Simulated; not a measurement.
# Calculations on BH₂Cl₂F

### Relaxation

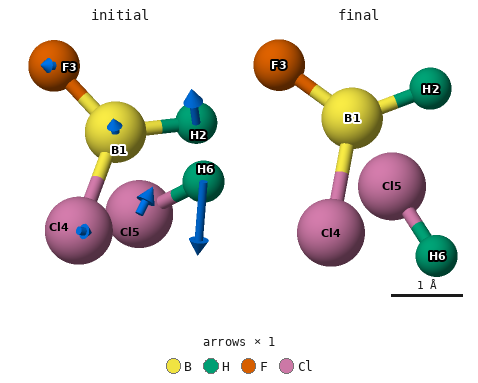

The structure of BH$_{2}$Cl$_{2}$F before (left) and after (right) a relaxation, at one scale. The blue arrows give the displacements, at their true length.

Style: ball-and-stick. Shown from a free direction.

The run was meant to prepare an end point of a later path (reaction) calculation, from a guessed geometry; whether the relaxed structure still is that end point isn't judged here.

These are results of an electronic-structure code, RKS B3LYP-D4/cc-pVDZ, not measurements.

The input:
```yaml
crystal:
  periodic: [false, false, false]
  atoms:
    - { symbol: B, position_ang: [-0.02188, 0.248832, -0.044717] }
    - { symbol: H, position_ang: [-0.028247, 0.360817, 1.14582] }
    - { symbol: F, position_ang: [1.122778, 0.123746, -0.696735] }
    - { symbol: Cl, position_ang: [-1.523482, 0.351285, -0.954031] }
    - { symbol: Cl, position_ang: [-0.176119, -2.584962, 1.111997] }
    - { symbol: H, position_ang: [-0.235649, -1.399517, 1.727365] }
basis:
  gaussian: { orbitals: cc-pVDZ }
hamiltonian:
  xc: b3lyp
  dispersion: d4
relax:
  f_tol: 0.03
  max_steps: 50
```

Command:
```bash
dft run input.yaml --threads 1 --pin off --max-ram 2048MiB --backend cpu --events-out ev --progress --plain --runs-dir out
```

**Describe what moved and what it gained.**

The atom that moves furthest after the best rigid fit is H6 (1.14 Å). By element the largest moves are H 1.14 Å, Cl 0.45 Å, B 0.25 Å, F 0.24 Å. Among the contacts that change: Cl5–H6 1.337 → 1.298 Å, B1–Cl4 1.758 → 1.768 Å. The energy falls by 0.122 eV in 25 accepted moves (32 points after the start). Largest force component: 1 eV/Å at the start, 0.023 eV/Å at the end. The line search rejected the trial steps at points 8, 11, 14, 16, 21, 25, 31 of the run, counted from 0. The forces were under the threshold at step 13 (counted from 0), but the run went on from there. The run took 89 s on 1 thread of Arm Neoverse V2 (shared host), peak memory 0.14 GiB.

### Relaxation

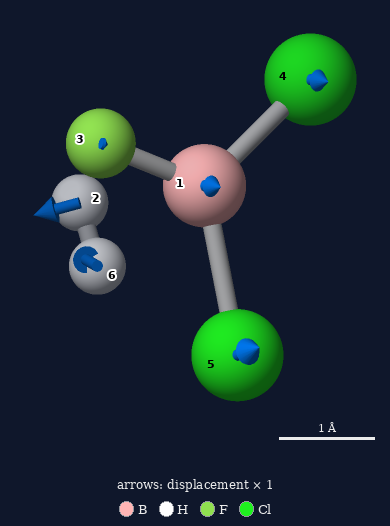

A relaxation of BH2Cl2F. The starting structure is drawn; blue arrows show the displacements, at their true length. The two geometries are superimposed by the best rigid fit.

The picture is a ball-and-stick view, seen from a free direction.

The run was meant to prepare an end point of a later path (reaction) calculation, from a guessed geometry; whether the relaxed structure still is that end point isn't judged here.

Level of theory: RKS B3LYP-D4/cc-pVDZ. Set-up: no spin polarisation; force threshold 0.03 eV/Å; at most 50 steps.

**Atoms of which element are displaced furthest, and by how much?**

Hydrogen: up to 0.69 Å, against 0.46 Å for chlorine.

**What did the optimiser do to the structure, and how much energy did it gain?**

The atom that moves furthest after the best rigid fit is H6 (0.69 Å). By element the largest moves are H 0.69 Å, Cl 0.46 Å, B 0.26 Å, F 0.08 Å. Some distances before and after: B1–Cl5 1.819 → 1.756 Å, H2–H6 0.717 → 0.762 Å, B1–Cl4 1.749 → 1.755 Å, B1–F3 1.320 → 1.325 Å. After 13 accepted moves (17 points after the start) the energy has fallen by 4.81 kcal/mol. The largest force component goes from 1.8 to 0.015 eV/Å. The line search rejected the trial steps at points 2, 3, 10, 16 of the run, counted from 0. The forces were under the threshold at step 9 (counted from 0), but the run went on from there.

Limits of the set-up: the start holds two separate molecules, 2.3 Å apart at their closest, whose relative position is a soft coordinate.

### Path

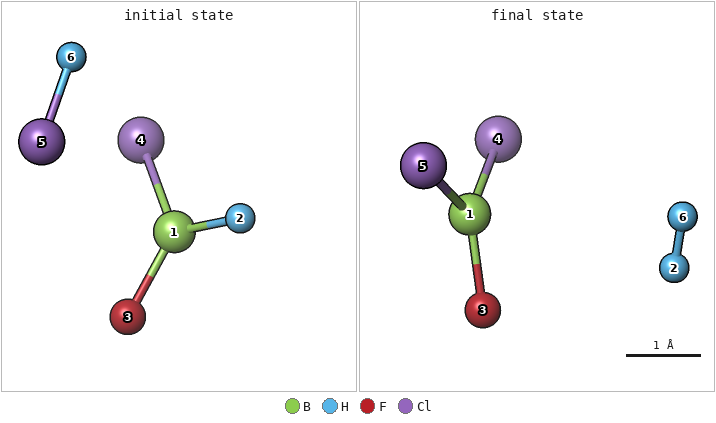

The two relaxed end points of a path for BH2Cl2F, made up at the start of BHClF and HCl. A ball-and-stick model, seen from a free direction.

Level of theory: RKS B3LYP-D4/cc-pVDZ.

Settings: 5 movable images; climbing image; force threshold 0.05 eV/Å; iteration limit 60.

Start:
```xyz
6

B     0.0415    0.4227   -0.1860
H     0.2873    0.9135    0.8777
F     1.0059    0.1464   -1.0512
Cl   -1.6323    0.1249   -0.6705
Cl    0.3226   -2.3722    1.4571
H    -0.8876   -2.1350    1.8626
```

End:
```xyz
6

B    -0.0105   -0.7414   -0.5776
H    -0.0388    0.4420    2.1981
F     0.9263    0.1891   -0.4721
Cl   -1.6201   -0.2783   -1.1030
Cl    0.3914   -2.4080   -0.1997
H    -0.5108   -0.1032    2.4441
```

**What barrier does the band find between them, and by what path?**

The highest point, image 3, lies 104.1 kJ/mol above the start and 155.8 kJ/mol above the end; the end is at −51.7 kJ/mol relative to the start. Breaking: B1–H2 (1.20 → 1.32 at the top → 3.02 Å), Cl5–H6 (1.30 → 1.58 at the top → 3.62 Å). Forming: B1–Cl5 (3.25 → 2.13 at the top → 1.76 Å), H2–H6 (3.41 → 1.05 at the top → 0.76 Å). The band converged in 27 iterations. The largest component of the band force went from 7.9 to 0.044 eV/Å. The climbing image converged on the top of the path. Its vibrational analysis gives one imaginary mode (941i cm⁻¹), as a transition state must have.

Energies of the converged images:

```csv
image,path (Å),E (kJ/mol)
0,0.00,0.0
1,0.91,2.1
2,1.83,12.9
3,2.74,104.1
4,3.49,-3.5
5,4.23,-47.3
6,4.98,-51.7
```

The geometry at the top of the path:

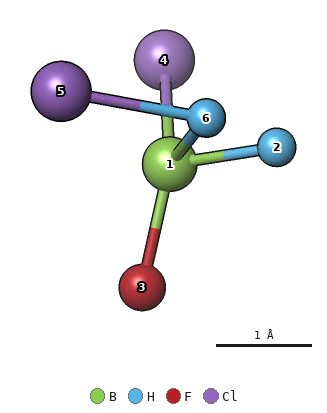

Limits of the set-up: the start holds two separate molecules, 3.3 Å apart at their closest, whose relative position is a soft coordinate.

The run took 6 min on 1 thread of Arm Neoverse V2, on a shared host, peak memory 0.14 GiB.
